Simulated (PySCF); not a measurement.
# triplet C4H6OS: levels of theory compared

Aim: a comparison of 6 runs (U-revPBE/6-31G*, U-wB97M-V/6-31G*, UB2PLYP/6-31G*, UCAM-B3LYP/6-31G*, UPBE0/6-31G*, UTPSS/6-31G*) of triplet C4H6OS. The job is set up through a Python script.

The calculation is run with PySCF 2.14.0.

## 1. The molecule

C4H6OS has 12 atoms, charge 0, and is taken as a triplet. As SMILES of the parent species, `C#CCS(C)=O`. The shape is that of a PBE0-D4/def2-TZVP optimisation. That shape belongs to the parent species and isn't relaxed for this state.

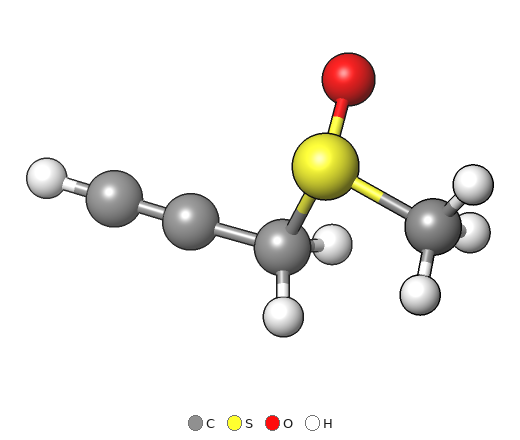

The structure, seen from a chosen angle (carbon grey, sulfur yellow, oxygen red, hydrogen white).

## 2. A single-point energy at U-revPBE/6-31G(d) (spherical functions) (run 1)

calc.py reads:

```python
from pyscf import gto, dft

molecule = gto.M(
    atom='''
C        1.313000       2.119900      -1.822000
C        1.026300       1.156100      -1.168500
C        0.645900       0.011200      -0.380100
S       -1.082200       0.186600       0.223600
C       -1.120500      -1.420000       1.035200
O       -1.065500       1.200500       1.295900
H        1.573300       2.977700      -2.395800
H        1.271300      -0.088700       0.512200
H        0.695700      -0.911400      -0.965900
H       -1.050300      -2.217600       0.293500
H       -0.309100      -1.481200       1.762300
H       -2.080100      -1.478400       1.548700
''',
    spin=2,
    basis='6-31g*',
    verbose=4,
    max_memory=1860,
)

mf = dft.UKS(molecule, xc='revpbe')
mf.grids.level = 5
mf.conv_tol = 1e-10
mf.kernel()
if not mf.converged:
    mf = mf.newton().run(mf.mo_coeff, mf.mo_occ)

e_tot = mf.e_tot
print('E(%s) = %.9f' % ('REVPBE', e_tot))
```

Run with:

```console
$ OMP_NUM_THREADS=1 python calc.py
```

What it wrote:

```text
PySCF version 2.14.0

[... 63 lines left out ...]
[... the frontier-level lines of each cycle are left out ...]
[... 29 lines left out ...]
[... 29 lines left out ...]
[... 29 lines left out ...]
[... 29 lines left out ...]
[... 1 line left out ...]
cycle= 21 E= -628.981656660527  delta_E= -1.55e-10  |g|= 2.82e-06  |ddm|= 7.38e-05


cycle= 22 E= -628.981656660529  delta_E= -2.05e-12  |g|= 2.82e-06  |ddm|= 1.54e-05


Extra cycle  E= -628.981656660147  delta_E= 3.82e-10  |g|= 2.07e-05  |ddm|= 7.22e-05
converged SCF energy = -628.981656660147  <S^2> = 2.0038663  2S+1 = 3.0025764
E(REVPBE) = -628.981656660
```

Wall time 93 s (1 thread of Intel Xeon Platinum 8259CL at 2.50GHz (Skylake/Cascade Lake), shared host); peak memory 0.55 GiB.

## 3. A single-point energy at U-wB97M-V/6-31G(d) (spherical functions) (run 2)

run.py reads:

```python
from pyscf import gto, dft

mol = gto.M(
    atom='''
C    1.313000   2.119900  -1.822000
C    1.026300   1.156100  -1.168500
C    0.645900   0.011200  -0.380100
S   -1.082200   0.186600   0.223600
C   -1.120500  -1.420000   1.035200
O   -1.065500   1.200500   1.295900
H    1.573300   2.977700  -2.395800
H    1.271300  -0.088700   0.512200
H    0.695700  -0.911400  -0.965900
H   -1.050300  -2.217600   0.293500
H   -0.309100  -1.481200   1.762300
H   -2.080100  -1.478400   1.548700
''',
    verbose=3,
    basis='6-31g*',
    spin=2,
    max_memory=1860,
)

mf = dft.UKS(mol, xc='wb97m-v')
mf.nlcgrids.level = 1
mf.conv_tol = 1e-10
mf.grids.level = 5
mf.kernel()
if not mf.converged:
    mf = mf.newton().run(mf.mo_coeff, mf.mo_occ)

e_tot = mf.e_tot
print('E = %.10f Eh' % e_tot)
```

Run with:

```console
$ OMP_NUM_THREADS=1 python run.py
```

What it wrote:

```text
WARN: HOMO 0.0108304536624235 >= LUMO -0.280427329499054

WARN: HOMO -0.0993751791975281 >= LUMO -0.121094011735867

converged SCF energy = -628.978991192333  <S^2> = 2.0089629  2S+1 = 3.0059693
E = -628.9789911923 Eh
```

Run time: 13 min. Hardware: 1 thread of Intel Xeon Platinum 8259CL at 2.50GHz (Skylake/Cascade Lake), shared host; peak memory 0.58 GiB.

Runs 3 to 5 aren't shown in full; the table further down has their settings and results.

## 4. A single-point energy at UTPSS/6-31G(d) (spherical functions) (run 6)

job.py reads:

```python
from pyscf import gto, dft

mol = gto.M(
    atom='''
C      1.313000     2.119900    -1.822000
C      1.026300     1.156100    -1.168500
C      0.645900     0.011200    -0.380100
S     -1.082200     0.186600     0.223600
C     -1.120500    -1.420000     1.035200
O     -1.065500     1.200500     1.295900
H      1.573300     2.977700    -2.395800
H      1.271300    -0.088700     0.512200
H      0.695700    -0.911400    -0.965900
H     -1.050300    -2.217600     0.293500
H     -0.309100    -1.481200     1.762300
H     -2.080100    -1.478400     1.548700
''',
    max_memory=1860,
    spin=2,
    verbose=3,
    basis='6-31g*',
    charge=0,
)

mf = dft.UKS(mol, xc='tpss')
mf.conv_tol = 1e-10
mf.grids.level = 5
mf.kernel()
if not mf.converged:
    mf = mf.newton().run(mf.mo_coeff, mf.mo_occ)

energy = mf.e_tot
print('Final energy', energy)
```

Run with:

```console
$ OMP_NUM_THREADS=1 python job.py
```

What it wrote:

```text
WARN: HOMO -0.0699305796377505 >= LUMO -0.290061087386837

WARN: HOMO -0.0364298516450199 >= LUMO -0.0361151225546221

WARN: HOMO -0.000409223311442108 >= LUMO -0.142054455846133

WARN: HOMO -0.04740030187059 >= LUMO -0.14216539273868

WARN: HOMO -0.026426205827903 >= LUMO -0.191076646310006

WARN: HOMO -0.024215329837344 >= LUMO -0.193880272589718

WARN: HOMO -0.0262338683734882 >= LUMO -0.19271279297489

WARN: HOMO -0.0259507484976553 >= LUMO -0.191990802543288

WARN: HOMO -0.0268067944539001 >= LUMO -0.19271616208308

WARN: HOMO -0.0263368324097768 >= LUMO -0.192158231887955

WARN: HOMO -0.0266792084920526 >= LUMO -0.192320957433529

WARN: HOMO -0.0267035961570725 >= LUMO -0.192329792708732

WARN: HOMO -0.0266682705059593 >= LUMO -0.192315846568979

WARN: HOMO -0.0267177425307064 >= LUMO -0.192361797841742

WARN: HOMO -0.0266778821290332 >= LUMO -0.19231513422845

WARN: HOMO -0.026683558797679 >= LUMO -0.192320300226995

WARN: HOMO -0.0266879210139983 >= LUMO -0.192322163045634

WARN: HOMO -0.0266886170703238 >= LUMO -0.192322525387281

WARN: HOMO -0.0266876928675579 >= LUMO -0.192321905996647

WARN: HOMO -0.0266873678043176 >= LUMO -0.192321707872735

WARN: HOMO -0.026687817782749 >= LUMO -0.192321940663237

WARN: HOMO -0.0266874838706239 >= LUMO -0.192322670309721

converged SCF energy = -629.179846383927  <S^2> = 2.0056911  2S+1 = 3.0037917
Final energy -629.1798463839273
```

It took 2.8 min on 1 thread of Intel Xeon Platinum 8259CL at 2.50GHz (Skylake/Cascade Lake), shared host; peak memory 0.57 GiB.

## 5. Overview of the runs

```tsv
run	level	nlc grid	frozen core orbitals	energy (Eh)	dipole moment (D)	HOMO energy (eV)	⟨S²⟩	wall time
1	U-revPBE/6-31G* (spherical functions)	–	–	-628.981657	3.04	-0.68	2.004	93 s
2	U-wB97M-V/6-31G* (spherical functions)	1	–	-628.978991	3.13	-3.33	2.009	13 min
3	UB2PLYP/6-31G* (spherical functions)	–	10	-628.704331	3.06	-2.31	2.021	2.2 min
4	UCAM-B3LYP/6-31G* (spherical functions)	–	–	-628.988509	3.16	-2.66	2.012	3.7 min
5	UPBE0/6-31G* (spherical functions)	–	–	-628.700078	3.24	-1.62	2.011	1.9 min
6	UTPSS/6-31G* (spherical functions)	–	–	-629.179846	3.07	-0.73	2.006	2.8 min
```

## 6. What came out

| quantity | value |
| --- | --- |
| run 6: total energy | -629.17985 Eh |
| run 6: dipole moment | 3.07 D |
| run 6: HOMO energy (highest over α and β) | -0.73 eV |
| run 6: ⟨S²⟩ | 2.006 |

**Reading.** The dipole moment runs from 3.04 D (U-revPBE/6-31G*) to 3.24 D (UPBE0/6-31G*). Totals of different functionals can't be ranked against each other. All runs together took 25 min, the longest 13 min.
